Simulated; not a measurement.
# Amorphous Al₂O₃: a cell of the computed structure

Amorphous Al₂O₃ at 2.99 g/cm³. 155 atoms were held at 5000 K as a melt, then quenched to 300 K at 20 K/ps, with the pair potential of Pedone and co-workers (2006). After that cell and atoms were relaxed with r²SCAN, which took the density from 2.85 to 2.99 g/cm³. The frame is the periodic cell; solids at its faces reach over the edge.

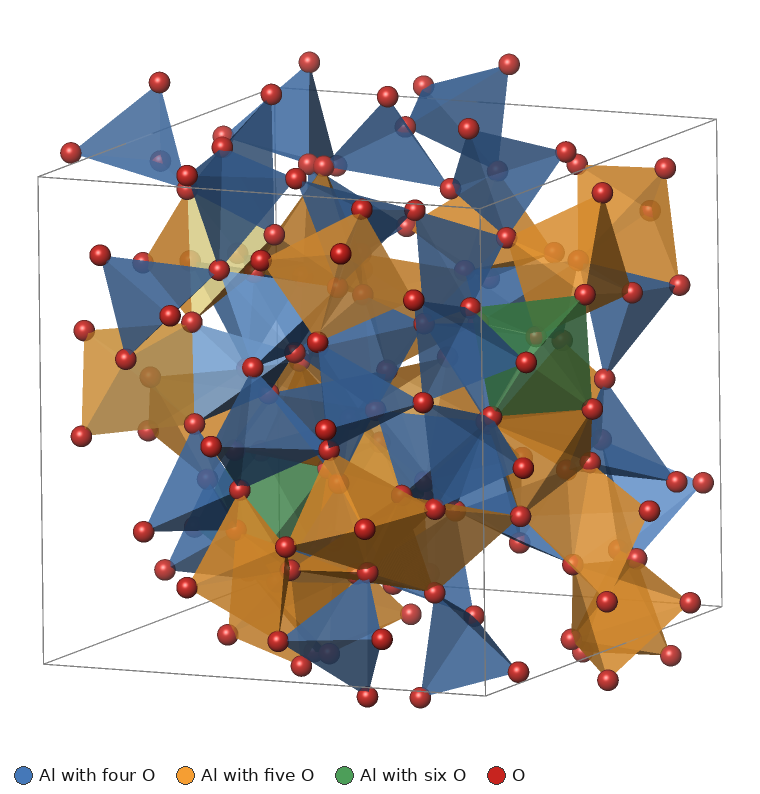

Each solid has an Al atom inside and that atom's O neighbours at its corners; the colour tells how many there are. 56 % of the Al atoms have four neighbours, 40 % five and 3 % six. Of the 245 pairs of neighbouring polyhedra, 210 share a corner, 34 an edge and 1 a face.

The run (cell relaxation, r2SCAN, Al2O3, 155 atoms, k-mesh 1×1×1, cutoff 500 eV) took 23 min on 4 threads of Arm Neoverse V2, shared host.
